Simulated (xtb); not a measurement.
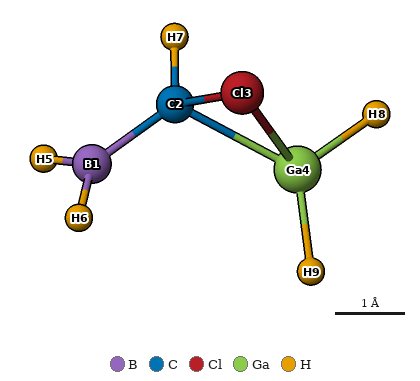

The input geometry (ball-and-stick view, seen at a tilt; atoms are numbered from 1 in the order of the input). Sticks mark near contacts. Bond lengths as drawn: B–C 1.50 Å, B–H 1.17 Å, Cl–Ga 2.29 Å, C–Cl 1.86 Å, C–Ga 2.06 Å, C–H 1.09 Å and Ga–H 1.55 to 1.56 Å.

Molecular dynamics of CH$_{5}$BClGa

CH$_{5}$BClGa, computed with GFN2-xTB (xtb 6.7.1).

The geometry was optimised with GFN2-xTB.

## Input (start.xyz)
```
9

B      0.05489700     1.36745900    -0.81361700
C      0.46743100    -0.05594900    -0.55804100
Cl     1.61175700    -0.41211700     0.87070600
Ga    -0.58303000    -1.05399200     0.89952600
H     -0.48737100     1.58263500    -1.82864100
H      0.18102000     2.20408900    -0.00530000
H      0.78361100    -0.71548400    -1.36494900
H     -0.67970900    -2.60101500     0.77409200
H     -1.34858600    -0.31562800     2.02623400
```

## File input.inp
```
$chrg 0
$spin 0
$md
   temp=500
   time=0.2
   step=0.5
   dump=20
   hmass=1
   shake=0
   nvt=false
$end
```

Run on 1 thread of Intel Xeon @ 2.50GHz (Skylake/Cascade Lake), 189 GiB of memory available, shared host.

Launch command:
```bash
xtb -I input.inp --md --gfn2 -- start.xyz > out.txt 2> xtb.err
```

## What the program printed
```
* xtb version 6.7.1
   ID    Z sym.   atoms
    1    5 B      1
    2    6 C      2
    3   17 Cl     3
    4   31 Ga     4
    5    1 H      5-9

           -------------------------------------------------
          |                Calculation Setup                |
           -------------------------------------------------

          program call               : xtb -I input.inp --md --gfn2 -- start.xyz
          coordinate file            : start.xyz
          omp threads                :                     1

           -------------------------------------------------
          |                 G F N 2 - x T B                 |
           -------------------------------------------------

      * Hamiltonian:
        H0-scaling (s, p, d)           1.850000    2.230000    2.230000
        zeta-weighting                 0.500000
      * Dispersion:
        s8                             2.700000
        a1                             0.520000
        a2                             5.000000
        s9                             5.000000
      * Repulsion:
        kExp                           1.500000    1.000000
        rExp                           1.000000
      * Coulomb:
        alpha                          2.000000
        third order                    shell-resolved
        anisotropic                    true
        a3                             3.000000
        a5                             4.000000
        cn-shift                       1.200000
        cn-exp                         4.000000
        max-rad                        5.000000

          ...................................................
          :                      SETUP                      :
          :.................................................:
          :  # basis functions                  33          :
          :  # atomic orbitals                  31          :
          :  # shells                           15          :
          :  # electrons                        22          :
          :  max. iterations                   250          :
          :  Hamiltonian                  GFN2-xTB          :
          :  restarted?                      false          :
          :  GBSA solvation                  false          :
          :  PC potential                    false          :
          :  electronic temp.          300.0000000     K    :
          :  accuracy                    1.0000000          :
          :  -> integral cutoff          0.2500000E+02      :
          :  -> integral neglect         0.1000000E-07      :
          :  -> SCF convergence          0.1000000E-05 Eh   :
          :  -> wf. convergence          0.1000000E-03 e    :
          :  Broyden damping             0.4000000          :
          :  net charge                          0          :
          :  unpaired electrons                  0          :
          ...................................................

 iter      E             dE          RMSdq      gap      omega  full diag
   1    -11.4988088 -0.114988E+02  0.127E+01    4.47       0.0  T
   2    -11.6699816 -0.171173E+00  0.873E+00    3.40       1.0  T
   3    -11.6962928 -0.263111E-01  0.512E+00    4.46       1.0  T
   4    -11.6804552  0.158375E-01  0.216E+00    3.61       1.0  T
   5    -11.7162326 -0.357773E-01  0.836E-01    4.31       1.0  T
   6    -11.7162980 -0.654384E-04  0.560E-01    4.27       1.0  T
   7    -11.7171392 -0.841188E-03  0.126E-01    4.18       1.0  T
   8    -11.7171507 -0.115251E-04  0.818E-02    4.18       1.0  T
   9    -11.7171670 -0.162366E-04  0.466E-02    4.16       1.0  T
  10    -11.7171729 -0.598862E-05  0.317E-02    4.17       1.1  T
  11    -11.7171742 -0.126247E-05  0.107E-02    4.17       3.1  T
  12    -11.7171748 -0.554982E-06  0.314E-03    4.17      10.6  T
  13    -11.7171748 -0.204358E-07  0.241E-03    4.17      13.9  T
  14    -11.7171748 -0.203310E-07  0.693E-04    4.17      48.1  T
  15    -11.7171748 -0.114247E-08  0.335E-04    4.17      99.6  T

   *** convergence criteria satisfied after 15 iterations ***

         #    Occupation            Energy/Eh            Energy/eV
      -------------------------------------------------------------
         1        2.0000           -1.0897628             -29.6540
       ...           ...                  ...                  ...
         5        2.0000           -0.5133520             -13.9690
         6        2.0000           -0.4729742             -12.8703
         7        2.0000           -0.4707286             -12.8092
         8        2.0000           -0.4383496             -11.9281
         9        2.0000           -0.4343620             -11.8196
        10        2.0000           -0.4285801             -11.6623
        11        2.0000           -0.4000598             -10.8862 (HOMO)
        12                         -0.2468309              -6.7166 (LUMO)
        13                         -0.2094307              -5.6989
        14                         -0.1884534              -5.1281
        15                         -0.1451222              -3.9490
        16                         -0.1019580              -2.7744
       ...                                ...                  ...
        31                          1.3343073              36.3084
      -------------------------------------------------------------
                  HL-Gap            0.1532289 Eh            4.1696 eV
             Fermi-level           -0.3234453 Eh           -8.8014 eV

 SCC (total)                   0 d,  0 h,  0 min,  0.021 sec
 SCC setup                      ...        0 min,  0.000 sec (  0.654%)
 Dispersion                     ...        0 min,  0.000 sec (  0.395%)
 classical contributions        ...        0 min,  0.000 sec (  0.116%)
 integral evaluation            ...        0 min,  0.005 sec ( 24.557%)
 iterations                     ...        0 min,  0.011 sec ( 54.150%)
 molecular gradient             ...        0 min,  0.004 sec ( 19.128%)
 printout                       ...        0 min,  0.000 sec (  0.894%)

         :::::::::::::::::::::::::::::::::::::::::::::::::::::
         ::                     SUMMARY                     ::
         :::::::::::::::::::::::::::::::::::::::::::::::::::::
         :: total energy             -11.641667136747 Eh    ::
         :: gradient norm              0.000127522746 Eh/a0 ::
         :: HOMO-LUMO gap              4.169570317739 eV    ::
         ::.................................................::
         :: SCC energy               -11.717170789433 Eh    ::
         :: -> isotropic ES            0.033908636286 Eh    ::
         :: -> anisotropic ES          0.003723547231 Eh    ::
         :: -> anisotropic XC          0.001997919277 Eh    ::
         :: -> dispersion             -0.005568870931 Eh    ::
         :: repulsion energy           0.075503652686 Eh    ::
         :: add. restraining           0.000000000000 Eh    ::
         :: total charge               0.000000000000 e     ::
         :::::::::::::::::::::::::::::::::::::::::::::::::::::

           -------------------------------------------------
          |                Property Printout                |
           -------------------------------------------------

    * Orbital Energies and Occupations

         #    Occupation            Energy/Eh            Energy/eV
      -------------------------------------------------------------
         1        2.0000           -1.0897628             -29.6540
         2        2.0000           -0.6061431             -16.4940
         3        2.0000           -0.5714496             -15.5499
         4        2.0000           -0.5174433             -14.0803
         5        2.0000           -0.5133520             -13.9690
         6        2.0000           -0.4729742             -12.8703
         7        2.0000           -0.4707286             -12.8092
         8        2.0000           -0.4383496             -11.9281
         9        2.0000           -0.4343620             -11.8196
        10        2.0000           -0.4285801             -11.6623
        11        2.0000           -0.4000598             -10.8862 (HOMO)
        12                         -0.2468309              -6.7166 (LUMO)
        13                         -0.2094307              -5.6989
        14                         -0.1884534              -5.1281
        15                         -0.1451222              -3.9490
        16                         -0.1019580              -2.7744
        17                         -0.0351563              -0.9567
        18                         -0.0285354              -0.7765
        19                         -0.0195930              -0.5332
        20                         -0.0171878              -0.4677
        21                         -0.0099803              -0.2716
        22                          0.0262347               0.7139
       ...                                ...                  ...
        31                          1.3343073              36.3084
      -------------------------------------------------------------
                  HL-Gap            0.1532289 Eh            4.1696 eV
             Fermi-level           -0.3234453 Eh           -8.8014 eV

     #   Z          covCN         q      C6AA      α(0)
     1   5 B        2.802     0.207    18.171     7.123
     2   6 C        3.555    -0.093    23.306     7.048
     3  17 Cl       1.659     0.004    99.115    15.231
     4  31 Ga       3.450     0.065   217.099    33.043
     5   1 H        0.939    -0.082     4.965     3.484
     6   1 H        0.939    -0.076     4.781     3.418
     7   1 H        0.925     0.072     2.065     2.247
     8   1 H        0.904    -0.049     4.068     3.155
     9   1 H        0.906    -0.048     4.060     3.152

 Mol. C6AA /au·bohr⁶  :       1863.408811
 Mol. C8AA /au·bohr⁸  :      92354.682453
 Mol. α(0) /au        :         77.902276

Wiberg/Mayer (AO) data.
largest (>0.10) Wiberg bond orders for each atom

 ---------------------------------------------------------------------------
     #   Z sym  total        # sym  WBO       # sym  WBO       # sym  WBO
 ---------------------------------------------------------------------------
     1   5 B    3.338 --     2 C    1.229     6 H    0.963     5 H    0.956
                             4 Ga   0.113
     2   6 C    3.740 --     1 B    1.229     7 H    0.925     3 Cl   0.796
                             4 Ga   0.657
     3  17 Cl   1.573 --     2 C    0.796     4 Ga   0.680
     4  31 Ga   3.099 --     9 H    0.796     8 H    0.790     3 Cl   0.680
                             2 C    0.657     1 B    0.113
     5   1 H    0.993 --     1 B    0.956
     6   1 H    0.994 --     1 B    0.963
     7   1 H    0.995 --     2 C    0.925
     8   1 H    0.998 --     4 Ga   0.790     9 H    0.115
     9   1 H    0.998 --     4 Ga   0.796     8 H    0.115
 ---------------------------------------------------------------------------

Topologies differ in total number of bonds
Writing topology from bond orders to xtbtopo.mol

molecular dipole:
                 x           y           z       tot (Debye)
 q only:        0.221       0.023      -0.261
   full:        0.171      -0.138      -0.206       0.766
molecular quadrupole (traceless):
                xx          xy          yy          xz          yz          zz
 q only:        0.827      -0.314      -0.967      -0.030       0.753       0.140
  q+dip:       -0.295      -0.621      -0.306      -0.633       2.376       0.600
   full:        1.538      -0.407      -2.583       0.675       1.093       1.045

           -------------------------------------------------
          | TOTAL ENERGY              -11.641667136747 Eh   |
          | GRADIENT NORM               0.000127522746 Eh/α |
          | HOMO-LUMO GAP               4.169570317739 eV   |
           -------------------------------------------------
           -------------------------------------------------
          |               Molecular Dynamics                |
           -------------------------------------------------
 trajectories on xtb.trj or xtb.trj.<n>

 MD time /ps        :    0.20
 dt /fs             :    0.50
 SCC accuracy       :    2.00
 temperature /K     :  500.00
 max steps          :   400
 block length (av.) :  5000
 dumpstep(trj) /fs  :   20.00    40
 dumpstep(coords)/fs: 1000.00  2000
 H atoms mass (amu) :     1
 # deg. of freedom  :    27
 SHAKE off
         time (ps)    <Epot>      Ekin   <T>   T     Etot       error
      0    0.00      0.00000   0.1140    0.    0.   -11.52766    0.0000
    200    0.10    -11.53280   0.0553 1173. 1293.   -11.53673   -0.0033
 average properties
 Epot               :  -11.559932919718017
 Epot (accurate SCC):  -11.588225248005195
 Ekin               :   4.8599760000215528E-002
 Etot               :  -11.511333159717804
 T                  :   1136.7855470102575
 normal exit of md()

------------------------------------------------------------------------
------------------------------------------------------------------------
 total:
 *  cpu-time:     0 d,  0 h,  0 min,  4.708 sec
 * ratio c/w:     0.884 speedup
 SCF:
 *  cpu-time:     0 d,  0 h,  0 min,  0.015 sec
 * ratio c/w:     0.730 speedup
 MD:
 *  cpu-time:     0 d,  0 h,  0 min,  4.675 sec
 * ratio c/w:     0.884 speedup
```

## Standard error
```
normal termination of xtb
```

## Trajectory as extended XYZ (Å, eV, eV/Å), 10 frames, from step=0 to step=9
```
9
Properties=species:S:1:pos:R:3 step=0 time_fs=0.0 energy=-316.78590
B     0.0549    1.3675   -0.8136
C     0.4674   -0.0559   -0.5580
Cl    1.6118   -0.4121    0.8707
Ga   -0.5830   -1.0540    0.8995
H    -0.4874    1.5826   -1.8286
H     0.1810    2.2041   -0.0053
H     0.7836   -0.7155   -1.3650
H    -0.6797   -2.6010    0.7741
H    -1.3486   -0.3156    2.0262
9
Properties=species:S:1:pos:R:3 step=1 time_fs=20.0 energy=-314.79158
B     0.0587    1.5303   -0.9033
C     0.5119    0.0492   -0.5756
Cl    1.5268   -0.4415    0.8699
Ga   -0.5470   -1.0901    0.9134
H     0.1960    1.3149   -2.0730
H    -0.2254    2.0373    0.1688
H     0.8862   -0.5670   -1.5780
H    -1.1541   -2.3557    1.2059
H    -1.1713   -0.0151    2.3531
9
Properties=species:S:1:pos:R:3 step=2 time_fs=40.0 energy=-315.47040
B     0.0767    1.5667   -0.9628
C     0.4820    0.0134   -0.7025
Cl    1.5377   -0.4583    0.9126
Ga   -0.5495   -1.0987    0.9344
H    -0.5355    2.0236   -1.8347
H     0.2561    2.3281   -0.0528
H     0.9092   -0.6223   -1.5422
H    -0.8708   -2.4655    0.7222
H    -1.2724    0.3823    1.9787
9
Properties=species:S:1:pos:R:3 step=3 time_fs=60.0 energy=-314.93016
B     0.1794    1.3740   -0.8293
C     0.3175    0.0027   -0.6511
Cl    1.5854   -0.4373    0.9010
Ga   -0.5579   -1.0592    0.9146
H    -0.6692    1.7185   -1.7215
H     0.7440    2.4742   -0.5315
H     0.8731   -0.4213   -1.3643
H    -0.4829   -2.4945    0.6281
H    -2.2146   -0.9182    1.9897
9
Properties=species:S:1:pos:R:3 step=4 time_fs=80.0 energy=-315.11552
B     0.2044    1.4602   -0.8977
C     0.3589   -0.0394   -0.4207
Cl    1.6333   -0.3972    0.8721
Ga   -0.5934   -1.0714    0.8860
H    -0.5547    1.5798   -1.6665
H     0.8350    1.9808   -0.1473
H     0.0913   -1.0004   -1.0854
H    -0.1137   -2.4509    0.7659
H    -2.0014   -0.7466    2.1205
9
Properties=species:S:1:pos:R:3 step=5 time_fs=100.0 energy=-315.43435
B     0.2371    1.5854   -0.8849
C     0.4969   -0.0724   -0.4578
Cl    1.6829   -0.3557    0.8368
Ga   -0.6610   -1.1316    0.9188
H    -0.2820    1.6090   -2.1566
H     0.4722    2.7028   -0.3244
H     0.9337   -0.3620   -1.4563
H    -0.6416   -2.6167    1.0027
H    -1.2789   -0.2048    2.2004
9
Properties=species:S:1:pos:R:3 step=6 time_fs=120.0 energy=-315.40101
B     0.2645    1.4727   -0.9356
C     0.5282    0.1552   -0.6154
Cl    1.7274   -0.3281    0.8522
Ga   -0.6865   -1.1624    0.9380
H    -0.1030    1.9321   -1.8646
H     0.2610    2.3151   -0.1548
H     0.7735   -0.6255   -1.2082
H    -1.3008   -2.6446    1.0410
H    -0.9024   -0.1917    2.0042
9
Properties=species:S:1:pos:R:3 step=7 time_fs=140.0 energy=-315.16754
B     0.2012    1.6047   -0.8838
C     0.5167   -0.1583   -0.5458
Cl    1.6925   -0.3129    0.8438
Ga   -0.6543   -1.1262    0.9284
H    -0.2231    1.7217   -2.0458
H     0.5362    2.4004    0.0255
H     0.9540   -0.8078   -1.3595
H    -1.6273   -2.6548    0.6027
H    -1.0930   -0.6007    2.1653
9
Properties=species:S:1:pos:R:3 step=8 time_fs=160.0 energy=-315.43521
B     0.2085    1.2925   -0.8152
C     0.3946   -0.0627   -0.4590
Cl    1.6394   -0.3370    0.8655
Ga   -0.6086   -1.0697    0.8977
H    -0.4269    1.2986   -1.7067
H     0.6083    2.1157   -0.0554
H     0.4201   -0.6831   -1.4652
H    -0.9960   -2.6669   -0.0609
H    -0.9790   -0.8649    2.2638
9
Properties=species:S:1:pos:R:3 step=9 time_fs=180.0 energy=-315.48521
B     0.0665    1.3731   -0.9036
C     0.4312   -0.0129   -0.5553
Cl    1.6068   -0.4307    0.9178
Ga   -0.5811   -1.0524    0.8902
H    -0.6322    2.0181   -1.7275
H     0.4898    2.4413   -0.3656
H     0.7364   -0.8318   -1.1310
H    -0.6014   -2.9499    0.6928
H    -1.0348   -0.8282    2.2920
```

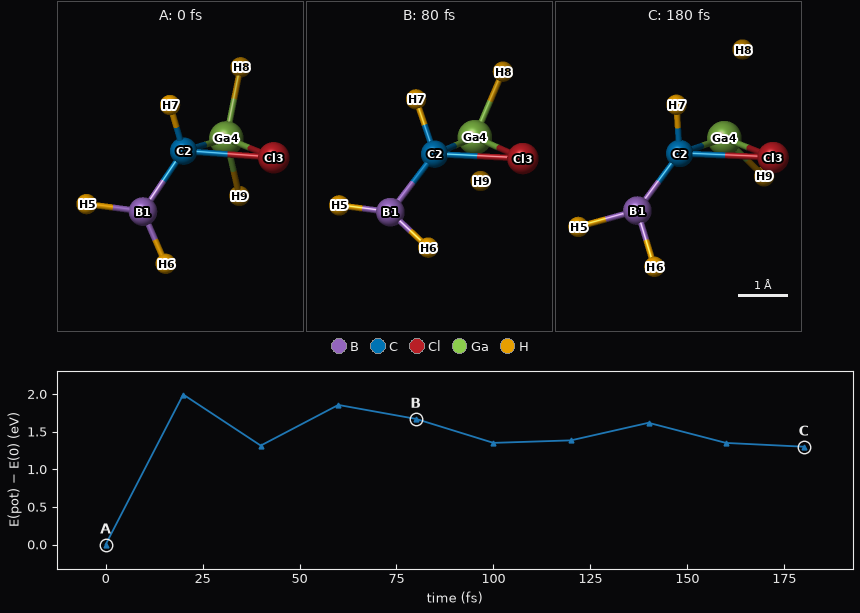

Frames of the molecular dynamics (ball-and-stick, seen at a tilt) above the curves, on which the letters mark them. The trajectory kept here has 10 frames over 180 fs. The potential energy ends 1.301 eV above its first value. After an unweighted best fit of the last frame on the first, the root-mean-square displacement is 0.33 Å, and H6 has moved furthest (0.57 Å).

## Results in brief

- outcome: finished
- trajectory: 10 frames kept, 180 fs
- electrons treated: 22
- potential energy (first step): −11.641667 hartree
- dispersion energy (first step): −0.005569 hartree
- basis functions (first step): 33
- wall time: 5.4 s
- peak memory: 0.071 GiB

## Notes

Settings chosen away from the usual ones: method = gfn2-xtb; task = md; geo = {"prev": "A"}; x = {"md_temperature": 500, "md_time": 0.2, "time_step": 0.5, "md_dump": 20, "hydrogen_mass": 1, "shake": 0, "nvt": "false"}. So short a trajectory is not equilibrated.
